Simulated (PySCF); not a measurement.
Input file:

```
{"job": {"kind": "uv", "xc": "wB97X-D", "basis": "def2-SVPD", "ip": false, "nstates": 15}, "charge": 0, "multiplicity": 1}
Ga    -0.556790     0.213455    -1.061316
Te    -0.608631     0.042866     1.803680
C      1.162885     1.199872     2.155615
C      0.392074    -1.852494     1.878995
H      1.924756     0.900119     1.425622
H      1.512469     1.047577     3.184053
H      0.897684     2.253904     2.000787
H      1.221777    -1.839069     1.160905
H      0.754718    -2.046492     2.895899
H     -0.337733    -2.617672     1.584176
C      1.418105     0.149760    -1.350056
H      1.610852     0.022929    -2.429307
H      1.909175    -0.697319    -0.844187
H      1.924415     1.078538    -1.042176
C     -1.469753     1.967966    -1.293742
H     -1.534441     2.213379    -2.367347
H     -0.922284     2.791749    -0.807902
H     -2.498364     1.956965    -0.899830
C     -1.585091    -1.457663    -1.416856
H     -2.585053    -1.444381    -0.953842
H     -1.057072    -2.362400    -1.075855
H     -1.737727    -1.566599    -2.504317
```

Launched as:

```sh
OMP_NUM_THREADS=1 python probes_run.py task.json out
```

Geometry: PBE0-D3(BJ)/def2-SVP; core potentials replace the inner electrons of Te.

These are results of wB97X-D/def2-SVPD, SCF density, gas phase, scalar-relativistic core potentials on the heavy atoms in PySCF 2.14.0, not measurements.

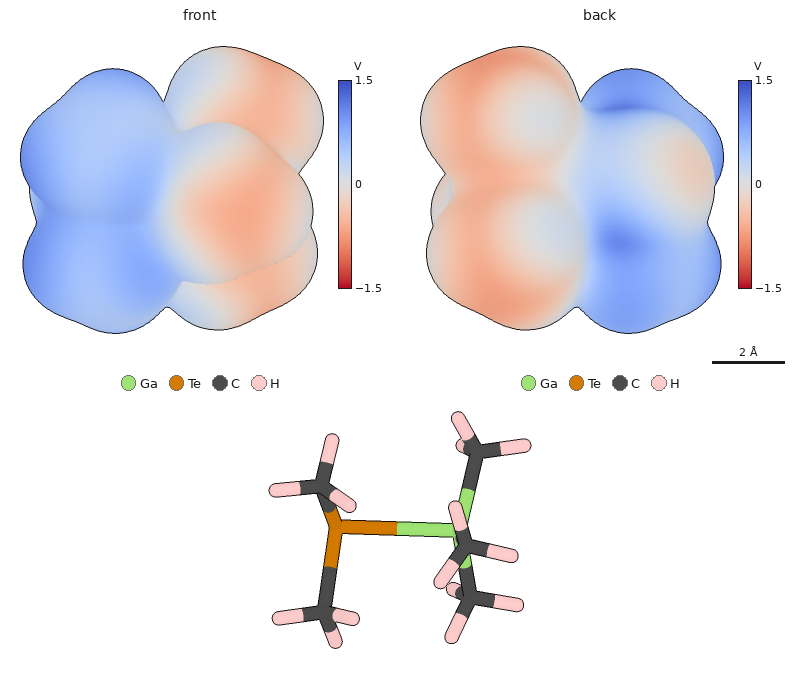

C5H15GaTe (SMILES C[Te](C)->[Ga]([CH3])([CH3])[CH3]). The molecular electrostatic potential painted on the density surface at 0.001 e/bohr³, seen from the front and from behind; the colour scale runs from red (negative) to blue (positive). The bare structure is drawn below in the same view.

### Which sites attract a positive test charge, and which a negative one?

A positive charge is drawn to the negative regions and a negative charge to the positive ones. The most negative region (about −0.7 V) lies over C15 and C19, the most positive (about +1.0 V) over Te2, H6 and H9.

Cost: the TDDFT wB97X-D/def2-SVPD run behind this (22 atoms in its input) took 2.8 min on one thread of Arm Neoverse V1, with a peak memory of 1.6 GiB. The host was shared with other jobs, which can slow a run.
